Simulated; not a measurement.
# Hf2CO2 MXene monolayer in a perpendicular field

Aim: how the Hf2CO2 MXene monolayer screens a field along its normal, and what the field does to its bands. A positive field points along +c.

Program: an electronic-structure code. Level of theory: plane-wave DFT, PBE-D3(BJ), built-in PAW. Results are calculated unless marked as measured.

## (1) Starting point

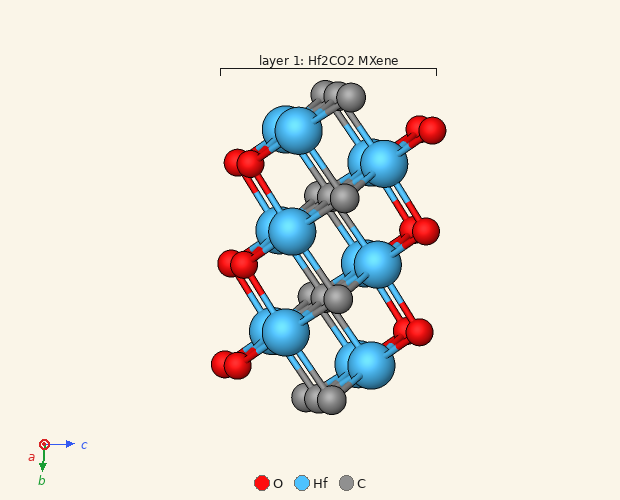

Start, viewed from the side, with the c axis across the page; oxygen red, hafnium blue, carbon grey. 2×3×1 cells are drawn. Some periodic images of atoms are drawn too.

The cell holds 5 atoms: 2 O, 2 Hf and 1 C. Cell: a = 3.289 Å, b = 3.289 Å, c = 40.953 Å, α = 90.0°, β = 90.0°, γ = 120.0°. Vacuum lies along c.

## (2) Relaxing the slab

The starting cell is a guess, so the in-plane lattice and the atoms are relaxed first, with the slab cut off from its images along the normal.

Input file input.yaml:

```yaml
crystal:
  lattice:
    - [3.289, 0.0, 0.0]
    - [-1.6445, 2.848357553, 0.0]
    - [0.0, 0.0, 40.9529467957]
  atoms:
    - { symbol: O, position: [0.3333333333, 0.6666666667, 0.4395288107] }
    - { symbol: Hf, position: [0.6666666667, 0.3333333333, 0.4683111504] }
    - { symbol: C, position: [0.0, 0.0, 0.5] }
    - { symbol: Hf, position: [0.3333333333, 0.6666666667, 0.5316888496] }
    - { symbol: O, position: [0.6666666667, 0.3333333333, 0.5604711893] }
  periodic: [true, true, false]
kpoints:
  mp_grid: { grid: [12, 12, 1] }
hamiltonian:
  xc: pbe
  dispersion: d3bj
scf:
  occupations: { method: fermi_dirac, width: 0.05 }
  convergence: { dr2_threshold: 1.0e-09 }
relax:
  f_tol: 0.004
  max_steps: 90
  cell: {}
output:
  write_potential: true
  write_density: true
  volumetric_format: npy
```

Run with:

```console
$ dft run input.yaml --threads 2 --pin off --max-ram 3072MiB --backend cpu --events-out ev --progress --plain --runs-dir out
```

Numbers of over 12 decimals in the logs are rounded to 6 here.

Log:

```text
Warning: relax.cell: scf.convergence.dr2_threshold = 1e-9 eV is looser than the 2.23622978781e-10 eV advised for a relaxation that steers and ends on the stress (1e-10 eV for each atom of the cell: 5, times the square of relax.cell.stress_2d_tol = 0.05 N/m over 15.0 Å (the atoms' height at the walk's start and 5 Å past either face), 3.344e-2 GPa, over a crystal's default 0.05). What an SCF threshold leaves in a stress goes as its square root, and in the free energy as the threshold itself, and one threshold admits the most on a small cell: [figures from the program's tests cut] Set scf.convergence.dr2_threshold to 2.23622978781e-10 eV or tighter. [rest of the remark cut]
Engine: dft, aarch64-unknown-linux-gnu
Pseudopotentials: kind: paw
Pseudopotential: O, paw, valence charge 6, recommended cutoff 420 eV (normal), O.paw
Pseudopotential: Hf, paw, valence charge 26, recommended cutoff 420 eV (normal), Hf.paw
Pseudopotential: C, paw, valence charge 4, recommended cutoff 420 eV (normal), C.paw
Functional definition: PBE
  parameter kappa = 0.804
  parameter beta = 0.066725
  exchange = pbe_x(kappa = kappa, mu = beta*pi^2/3)
  correlation = pbe_c(beta = beta)
Crystal: 5 atoms, lattice volume = 383.657 Å³
Basis set: ecut = 420 eV, 7625 PW (Γ), exchange–correlation on 48×48×576 points (8 copies of the dense FFT grid, shifted against one another)
Bands: 41, of which v1, the nominal top of the filled ones, is band 34 counted from 1 (33 counted from 0)
Symmetry: 12 space group operations
Space group: P-3m1 (ITA 164), of the structure as read, at distance tolerance 7.3e-5 Å
k-points: 19 of 144
Non-local potential: O, projectors of the file, l = 0: 2, l = 1: 2, l = 2: 1
Non-local potential: Hf, projectors of the file, l = 0: 3, l = 1: 2, l = 2: 2, l = 3: 3
Non-local potential: C, projectors of the file, l = 0: 2, l = 1: 2, l = 2: 1
PAW form: soft (Blöchl's): semilocal exchange-correlation on the pseudo side does not see the compensation charge
PAW one-centre angular grid: O, 110 points (default); XC on 64 Gauss nodes
PAW one-centre angular grid: Hf, 590 points (default); XC on 64 Gauss nodes
PAW one-centre angular grid: C, 110 points (default); XC on 64 Gauss nodes
Initial density: superposition of atomic densities (neutral atoms: chi_scale 0, normalization atom), corrected by the library's trained network
Initial wavefunctions: pseudopotential atomic-orbital guess
Functional: x = pbe(κ = 0.804, μ = 0.219515), c = pbe(β = 0.066725)
SCF iter   1: F=—  HF=-32834.897999 eV  |F-HF|=—  |Δ(HF+E_count)|=         —  Δρ=2.38e-3  dr2=2.80e-2  ethr=1.77e-3  ⟨swp⟩=12.4  Hψ=4746  notcnv=0  defer=10
preconditioner: auto → Resta (q_TF=auto, 2.045 Å⁻¹)  ε∞=1.8  [insulator: Δε(μ)=0.844 eV  Ē_g=17.239 eV  σ=0.050 eV  W_gap=1.00  n_scr=26 (ndim 8)  ℏωp=15.2 eV  f_vac=0.814  D(μ)=0.00/eV (n_scr^D=0)  ε∞_Penn≈1.8  vacuum switching on, ρ_ref=2.2e-2 e/Å³]
SCF iter   2: F=—  HF=-32834.892630 eV  |F-HF|=—  |Δ(HF+E_count)|=   5.37e-3  Δρ=1.16e-3  dr2=6.28e-3  ethr=4.12e-5  ⟨swp⟩=3.7  Hψ=2136  notcnv=0  defer=28
SCF iter   3: F=—  HF=-32834.892297 eV  |F-HF|=—  |Δ(HF+E_count)|=   3.33e-4  Δρ=7.50e-4  dr2=3.54e-3  ethr=9.23e-6  ⟨swp⟩=3.1  Hψ=1677  notcnv=0  defer=28
SCF iter   4: F=—  HF=-32834.892041 eV  |F-HF|=—  |Δ(HF+E_count)|=   2.56e-4  Δρ=4.18e-4  dr2=8.39e-4  ethr=5.20e-6  ⟨swp⟩=2.8  Hψ=1450  notcnv=0  defer=28
SCF iter   5: F=—  HF=-32834.891963 eV  |F-HF|=—  |Δ(HF+E_count)|=   7.79e-5  Δρ=1.11e-4  dr2=3.10e-5  ethr=1.23e-6  ⟨swp⟩=3.2  Hψ=1450  notcnv=0  defer=28
SCF iter   6: F=—  HF=-32834.892052 eV  |F-HF|=—  |Δ(HF+E_count)|=   8.93e-5  Δρ=3.88e-5  dr2=4.55e-6  ethr=4.56e-8  ⟨swp⟩=3.4  Hψ=1868  notcnv=0  defer=28
SCF iter   7: F=—  HF=-32834.892045 eV  |F-HF|=—  |Δ(HF+E_count)|=   7.33e-6  Δρ=1.14e-5  dr2=3.32e-7  ethr=6.68e-9  ⟨swp⟩=3.2  Hψ=1777  notcnv=0  defer=28
SCF iter   8: F=—  HF=-32834.892045 eV  |F-HF|=—  |Δ(HF+E_count)|=   2.19e-7  Δρ=3.02e-6  dr2=1.98e-8  ethr=4.89e-10  ⟨swp⟩=3.5  Hψ=1761  notcnv=0  defer=28
SCF iter   9: F=-32834.892045 eV  HF=-32834.892045 eV  |F-HF|=4.42e-9  |Δ(HF+E_count)|=   6.59e-8  Δρ=5.77e-7  dr2=6.45e-10  ethr=1.47e-12  ⟨swp⟩=12.1  Hψ=9064  notcnv=0
SCF 1 converged in 9 iterations: F = -32834.892045 eV  dr2 = 6.45e-10
  greatest PAW one-centre occupation: 0.999 electrons in one spin orbital (limit 2), on the Hf atom at site 3 (counted from 0), in its partial waves of l = 0
relax step   1: F+E_penalty+E_count = -32834.89204524 eV  Δ(F+E_penalty+E_count) = +0.000e0 eV  max|allowed force component| = 4.495e0 eV/Å  Δτ_max = 0.0000 Å  P = -8.105 N/m  Ω = 383.657 Å³  fix = [c, alpha, beta]  reactions: c -0.000 N/m  (9 SCF iters, accepted)
Crystal: 5 atoms, lattice volume = 379.536 Å³
Basis set: ecut = 420 eV, 7553 PW (Γ), exchange–correlation on 48×48×576 points (8 copies of the dense FFT grid, shifted against one another)
Initial density: handed on by an earlier stage of this run
Initial wavefunctions: those handed on with the density
iter 1 solved again at ethr=1.93e-3 eV; its pass at ethr=3.10e-3 eV (dr2=1.31e0 eV) is discarded
SCF iter   1: F=—  HF=-32835.885283 eV  |F-HF|=—  |Δ(HF+E_count)|=         —  Δρ=1.42e-2  dr2=1.31e0  ethr=1.93e-3  ⟨swp⟩=1.8  Hψ=5496  notcnv=0
preconditioner: auto → Resta (q_TF=auto, 2.048 Å⁻¹)  ε∞=1.7  [insulator: Δε(μ)=0.951 eV  Ē_g=17.655 eV  σ=0.050 eV  W_gap=1.00  n_scr=26 (ndim 8)  ℏωp=15.2 eV  f_vac=0.811  D(μ)=0.00/eV (n_scr^D=0)  ε∞_Penn≈1.7  vacuum switching on, ρ_ref=2.3e-2 e/Å³]
SCF iter   2: F=—  HF=-32835.481868 eV  |F-HF|=—  |Δ(HF+E_count)|=   4.03e-1  Δρ=5.91e-3  dr2=1.17e-1  ethr=1.93e-3  ⟨swp⟩=4.4  Hψ=2107  notcnv=0  defer=7
SCF iter   3: F=—  HF=-32835.459342 eV  |F-HF|=—  |Δ(HF+E_count)|=   2.25e-2  Δρ=2.52e-3  dr2=3.39e-2  ethr=1.73e-4  ⟨swp⟩=4.4  Hψ=1838  notcnv=0  defer=21
SCF iter   4: F=—  HF=-32835.455949 eV  |F-HF|=—  |Δ(HF+E_count)|=   3.39e-3  Δρ=1.22e-3  dr2=5.77e-3  ethr=4.98e-5  ⟨swp⟩=3.0  Hψ=1498  notcnv=0  defer=23
SCF iter   5: F=—  HF=-32835.455929 eV  |F-HF|=—  |Δ(HF+E_count)|=   1.93e-5  Δρ=6.08e-4  dr2=9.56e-4  ethr=8.48e-6  ⟨swp⟩=2.9  Hψ=1613  notcnv=0  defer=25
SCF iter   6: F=—  HF=-32835.456046 eV  |F-HF|=—  |Δ(HF+E_count)|=   1.16e-4  Δρ=2.30e-4  dr2=1.39e-4  ethr=1.41e-6  ⟨swp⟩=3.2  Hψ=1621  notcnv=0  defer=24
SCF iter   7: F=—  HF=-32835.456077 eV  |F-HF|=—  |Δ(HF+E_count)|=   3.07e-5  Δρ=7.16e-5  dr2=1.16e-5  ethr=2.04e-7  ⟨swp⟩=2.9  Hψ=1757  notcnv=0  defer=24
SCF iter   8: F=—  HF=-32835.456098 eV  |F-HF|=—  |Δ(HF+E_count)|=   2.14e-5  Δρ=2.53e-5  dr2=1.27e-6  ethr=1.71e-8  ⟨swp⟩=3.2  Hψ=1808  notcnv=0  defer=24
[...]
SCF iter  11: F=-32835.764606 eV  HF=-32835.764606 eV  |F-HF|=2.04e-10  |Δ(HF+E_count)|=  2.69e-10  Δρ=1.76e-7  dr2=5.49e-11  ethr=1.05e-12  ⟨swp⟩=10.5  Hψ=6040  notcnv=0
SCF 3 converged in 11 iterations: F = -32835.764606 eV  dr2 = 5.49e-11
relax step   3: F+E_penalty+E_count = -32835.76460558 eV  Δ(F+E_penalty+E_count) = -3.085e-1 eV  max|allowed force component| = 2.584e-1 eV/Å  Δτ_max = 0.1429 Å  P = -4.456 N/m  Ω = 389.256 Å³  energy of the carried Pulay correction = -3.119e-3 eV  fix = [c, alpha, beta]  reactions: c -0.000 N/m  (11 SCF iters, accepted)
[...]
relax step   4: F+E_penalty+E_count = -32835.79884924 eV  Δ(F+E_penalty+E_count) = -3.424e-2 eV  max|allowed force component| = 6.882e-1 eV/Å  Δτ_max = 0.1359 Å  P = -0.396 N/m  Ω = 373.595 Å³  energy of the carried Pulay correction = +5.721e-3 eV  fix = [c, alpha, beta]  reactions: c -0.000 N/m  (10 SCF iters, accepted)
[...]
relax step   5: F+E_penalty+E_count = -32835.83661642 eV  Δ(F+E_penalty+E_count) = -3.777e-2 eV  max|allowed force component| = 6.847e-2 eV/Å  Δτ_max = 0.0600 Å  P = -0.071 N/m  Ω = 376.803 Å³  energy of the carried Pulay correction = +3.881e-3 eV  fix = [c, alpha, beta]  reactions: c -0.000 N/m  (9 SCF iters, accepted)
[...]
relax step   6: F+E_penalty+E_count = -32835.83681110 eV  Δ(F+E_penalty+E_count) = -1.947e-4 eV  max|allowed force component| = 1.310e-2 eV/Å  Δτ_max = 0.0074 Å  P = +0.006 N/m  Ω = 377.154 Å³  energy of the carried Pulay correction = +3.680e-3 eV  fix = [c, alpha, beta]  reactions: c +0.000 N/m  (8 SCF iters, accepted)
[...]
relax step   7: F+E_penalty+E_count = -32835.83683831 eV  Δ(F+E_penalty+E_count) = -2.721e-5 eV  max|allowed force component| = 9.528e-4 eV/Å  Δτ_max = 0.0005 Å  P = -0.001 N/m  Ω = 377.120 Å³  energy of the carried Pulay correction = +3.700e-3 eV  fix = [c, alpha, beta]  reactions: c -0.000 N/m  (5 SCF iters, accepted)
[...]
relax step   8: F+E_penalty+E_count = -32835.83364768 eV  Δ(F+E_penalty+E_count) = +3.191e-3 eV  max|allowed force component| = 1.743e-3 eV/Å  Δτ_max = 0.0000 Å  P = -0.074 N/m  Ω = 377.120 Å³  fix = [c, alpha, beta]  reactions: c -0.000 N/m  stress off target by 7.42e-2 N/m on what of the cell is left free  SCF on the basis re-selected at this cell (its energy is not comparable with the rows above)  (6 SCF iters)
[...]
relax step   9: F+E_penalty+E_count = -32835.83375100 eV  Δ(F+E_penalty+E_count) = -1.033e-4 eV  max|allowed force component| = 4.863e-4 eV/Å  Δτ_max = 0.0004 Å  P = +0.009 N/m  Ω = 376.952 Å³  energy of the carried Pulay correction = +9.479e-5 eV  fix = [c, alpha, beta]  reactions: c +0.000 N/m  (6 SCF iters, accepted)
iter 1 solved again at ethr=6.99e-8 eV; its pass at ethr=3.10e-3 eV (dr2=4.75e-5 eV) is discarded
SCF iter   1: F=—  HF=-32835.833615 eV  |F-HF|=—  |Δ(HF+E_count)|=         —  Δρ=2.22e-6  dr2=3.97e-9  ethr=6.99e-8  ⟨swp⟩=7.1  Hψ=9012  notcnv=0
eigensolver tolerance schedule: the retry pair's looser diagonalisation over-reported the residual by 11986.17 of it (diagonalisation noise at 0.37 of the residual, at the tolerance the schedule requests for it); recorded, not acted on — ethr = c·dr2/N_el stays at c = 1.0e-1
preconditioner: auto → Resta (q_TF=auto, 2.051 Å⁻¹)  ε∞=1.8  [insulator: Δε(μ)=0.969 eV  Ē_g=17.515 eV  σ=0.050 eV  W_gap=1.00  n_scr=26 (ndim 8)  ℏωp=15.3 eV  f_vac=0.819  D(μ)=0.00/eV (n_scr^D=0)  ε∞_Penn≈1.8  vacuum switching on, ρ_ref=2.2e-2 e/Å³]
SCF iter   2: F=—  HF=-32835.833623 eV  |F-HF|=—  |Δ(HF+E_count)|=   8.05e-6  Δρ=1.05e-6  dr2=1.37e-9  ethr=5.83e-12  ⟨swp⟩=6.8  Hψ=3759  notcnv=0
SCF iter   3: F=-32835.833623 eV  HF=-32835.833623 eV  |F-HF|=2.26e-10  |Δ(HF+E_count)|=  8.51e-10  Δρ=5.52e-7  dr2=3.32e-10  ethr=1.47e-12  ⟨swp⟩=21.5  Hψ=8446  notcnv=0
SCF 10 converged in 3 iterations: F = -32835.833623 eV  dr2 = 3.32e-10
relax step  10: F+E_penalty+E_count = -32835.83362314 eV  Δ(F+E_penalty+E_count) = +1.279e-4 eV  max|allowed force component| = 4.700e-4 eV/Å  Δτ_max = 0.0000 Å  P = +0.008 N/m  Ω = 376.952 Å³  fix = [c, alpha, beta]  reactions: c +0.000 N/m  stress off target by 7.56e-3 N/m on what of the cell is left free  SCF on the basis re-selected at this cell (its energy is not comparable with the rows above)  (3 SCF iters)
basis re-selected at this cell: Δ(F+E_penalty+E_count) = +1.279e-4 eV, ΔP = -0.001 N/m vs the last step (what re-selecting the basis moved, of the pressure what is left beyond the Pulay correction that the steps carried, after the strain that the cell walked since its last selection, with what the two solves' SCF thresholds leave and, on support functions, any second-order correction that the steps lacked; it is no m [...]
WARN: The output density's exchange-correlation potential varies sharply where the density is thin. Do not read a vacuum level from v_tot or v_xc, or from such a field of the output density. On a cell that repeats whose density bears no net charge and no dipole along the vacuum's axis use v_es (v_loc + v_h of the components); under efield.dipole_correction with no amplitude use v_es + v_field, which holds any externa [...]
SCF converged after 3 iterations
Free energy (F): -32835.833623 eV
Harris-Foulkes:  -32835.833623 eV  (|F-HF|=2.26e-10)
Internal energy: -32835.833620 eV  (E = F + TS)
E sigma→0 (E₀):  -32835.833622 eV
Entropy (-TS):   -0.000003 eV (-0.001 meV/atom)
Fermi energy:    -4.905711 eV
--- Per-component energies (eV) ---
  E_band       = -1461.889284
  E_kinetic    = 1282.420408
  E_local      = -392363.356858  (includes V_loc(G=0)·N_el)
  E_nonlocal   = -2363.998617
  E_hartree    = 194997.252512
  E_xc         = -796.234811
  E_vxc        = -780.965715  (∫ρ·V_xc dr)
  E_paw        = -14270.040998  (= ΣΔE_a)
  E_vpaw       = 2769.505638  (= ΣTr[D̂ρ^β])
  E_aug_tail   = 0.004901  (compensation charges beyond the density's cutoff)
  E_ewald      = 180679.047426
  E_disp       = -0.927583  (pairwise vdW)
  E_smearing   = -0.000003  (= −TS)
  E_closure    = 0.000000  (closes the sum)
  Σ components = -32835.833623   (vs F -32835.833623, Δ=0.00e0)
--- Forces (eV/Å), atoms counted from 1 ---
  atom   1  O     -0.00000000     0.00000000    -0.00047000
  atom   2  Hf     0.00000000     0.00000000     0.00018096
  atom   3  C      0.00000000    -0.00000000     0.00000000
  atom   4  Hf     0.00000000    -0.00000000    -0.00018096
  atom   5  O      0.00000000    -0.00000000     0.00047000
  max |Σ_I F_I| component: 3.70e-17 eV/Å
--- 2D stress c σ (N/m, compression-positive) ---
        0.007561       0.000000       0.000000
        0.000000       0.007561       0.000000
        0.000000       0.000000       0.000000
  P = ½ c Tr σ = 0.0076 N/m
--- Band table (eV; the first three rows and the last of 19) ---
  k-point 0: bands = [... 30 lower, -9.6389, -6.7614, -5.3692, -5.3692, -3.1045, -3.1045, -2.7631, -1.4332, ... 3 higher]
  k-point 1: bands = [... 30 lower, -9.5111, -6.6056, -5.9622, -5.6244, -3.1753, -2.7863, -2.6158, -1.3776, ... 3 higher]
  k-point 2: bands = [... 30 lower, -9.2719, -7.0677, -6.3954, -6.0766, -3.5608, -2.2103, -2.1949, -1.3355, ... 3 higher]
  k-point 18: bands = [... 30 lower, -9.2500, -7.8586, -7.8152, -7.8152, -2.7662, -1.7629, -1.7629, -0.8398, ... 3 higher]
  the weakly bound empty levels are not read free of the cell's end (no_gap_told)
--- Relaxed structure (8 steps of the walk, 8 accepted, 2 SCFs on fresh bases) ---
  F+E_penalty+E_count = -32835.83362314 eV   max|allowed force component| = 4.700e-4 eV/Å   (the final SCF, on the basis selected at the relaxed cell)
  cell:  # Å, volume = 376.9524 Å³
    - [3.260133, 0.0, 0]
    - [-1.630067, 2.823358, 0]
    - [0, 0, 40.9529467957]
  atoms:
    - { symbol: O, position: [0.333333, 0.666667, 0.443470] }
    - { symbol: Hf, position: [0.666667, 0.333333, 0.466394] }
    - { symbol: C, position: [0, 0, 0.500000] }
    - { symbol: Hf, position: [0.333333, 0.666667, 0.533606] }
    - { symbol: O, position: [0.666667, 0.333333, 0.556530] }
```

Elapsed: 85 s, on 2 threads of Arm Neoverse V2, shared host; peak memory 0.73 GiB.

Step by step:

| step | energy less that of the first step (eV) | largest force component (eV/Å) | volume (Å³) |
| --- | --- | --- | --- |
| 1 | 0.0000 | 4.4949 | 383.66 |
| 2 | -0.5641 | 3.3115 | 379.54 |
| 3 | -0.8726 | 0.2584 | 389.26 |
| 4 | -0.9068 | 0.6882 | 373.60 |
| 5 | -0.9446 | 0.0685 | 376.80 |
| 6 | -0.9448 | 0.0131 | 377.15 |
| 7 | -0.9448 | 0.0010 | 377.12 |
| 8* | -0.9416 | 0.0017 | 377.12 |
| 9 | -0.9417 | 0.0005 | 376.95 |
| 10* | -0.9416 | 0.0005 | 376.95 |

Relaxation steps marked * repeat the geometry before them on a plane-wave basis chosen anew for their cell, so energy and pressure can jump there.

Forces are held to the 12 operations that the run works with; a distortion that breaks them can't arise in this run.

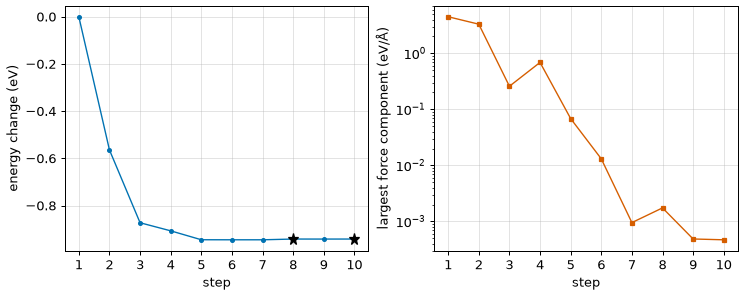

Energy and largest force along the relaxation. Stars mark steps on a basis chosen anew.

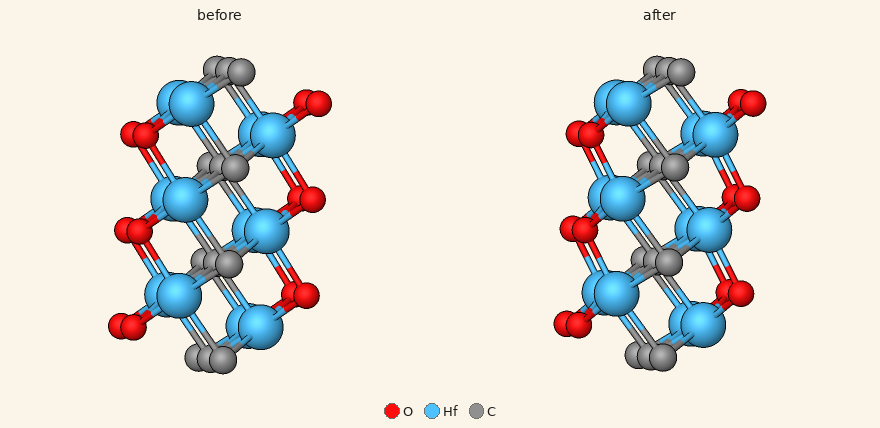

The structure before and after the relaxation, drawn at the same scale.

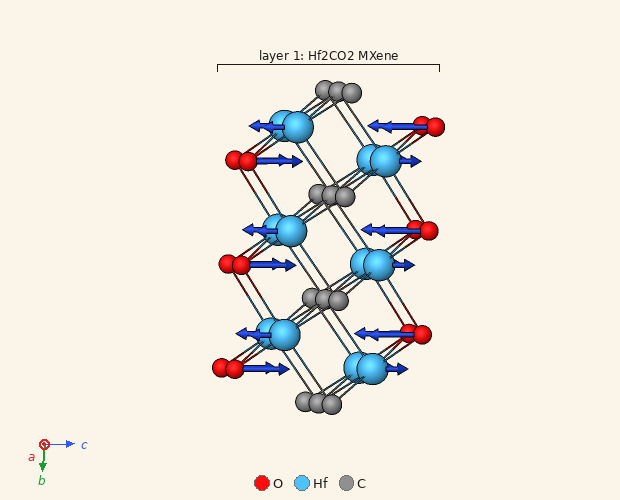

Displacements in the relaxation, exaggerated, measured against the changing cell; the longest in the cell stands for 0.16 Å. 2×3×1 cells are drawn. Some periodic images of atoms are drawn too.

| cell as run | before | after | change |
| --- | --- | --- | --- |
| a (Å) | 3.289 | 3.260 | -0.9 % |
| b (Å) | 3.289 | 3.260 | -0.9 % |

The atoms that moved most (Å, along periodic axes as changes of fractional coordinates times the final cell, across vacuum about the mean position):

| atom | dx | dy | dz | length |
| --- | --- | --- | --- | --- |
| O5 | 0.000 | 0.000 | -0.161 | 0.161 |
| O1 | 0.000 | 0.000 | 0.161 | 0.161 |
| Hf4 | 0.000 | 0.000 | 0.078 | 0.078 |
| Hf2 | 0.000 | 0.000 | -0.078 | 0.078 |

Final coordinates:

```cif
data_structure
_symmetry_space_group_name_H-M 'P 1'
_symmetry_Int_Tables_number 1
_cell_length_a 3.2601
_cell_length_b 3.2601
_cell_length_c 40.9529
_cell_angle_alpha 90.000
_cell_angle_beta 90.000
_cell_angle_gamma 120.000
_cell_volume 376.95
loop_
_atom_site_label
_atom_site_type_symbol
_atom_site_fract_x
_atom_site_fract_y
_atom_site_fract_z
_atom_site_occupancy
O1 O 0.33333 0.66667 0.44347 1
Hf2 Hf 0.66667 0.33333 0.46639 1
C3 C 0.00000 0.00000 0.50000 1
Hf4 Hf 0.33333 0.66667 0.53361 1
O5 O 0.66667 0.33333 0.55653 1
```

The lattice constant a goes from 3.289 to 3.260 Å.

(Continued in part 2 of 2.)

[Logs are printed without paths, hosts, clocks, repeated set-up lines and the standing remarks that a program may print on its own settings, such as how far it seeks lower states.]

[Hosts, paths, dates, database ids (printed as entryN), source tags and the programs' standing remarks are cut or masked in the printed files.]

[Maps of the electrostatic potential energy from the program leave out the sawtooth potential of an applied field or a dipole correction, so their vacuum need not be flat; planar profiles and work functions include it.]
